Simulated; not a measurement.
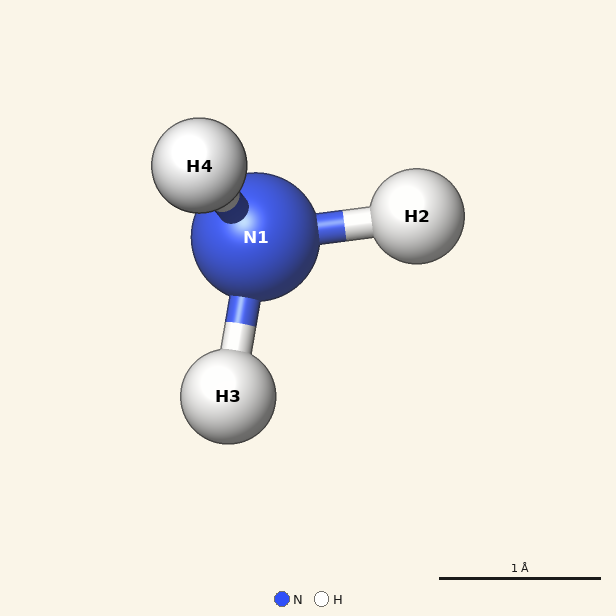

The view is orthographic, and the bar gives the scale. Computed geometry: PBE0-D4/def2-TZVP optimisation.

Give an XYZ file in the frame of the picture: x to the right, y up, z towards the viewer, origin at the mean of the atomic positions.

```xyz
4
NH3
N   -0.12   0.10  -0.23
H    0.88   0.23  -0.24
H   -0.29  -0.89  -0.13
H   -0.47   0.55   0.61
```

Timing: a run of the PBE0-D4/def2-TZVP relaxation behind this (4 atoms in its input) took 0.55 s (wall time) on 4 threads of AMD EPYC 9B14. The host was shared with other jobs. The program was a development build.
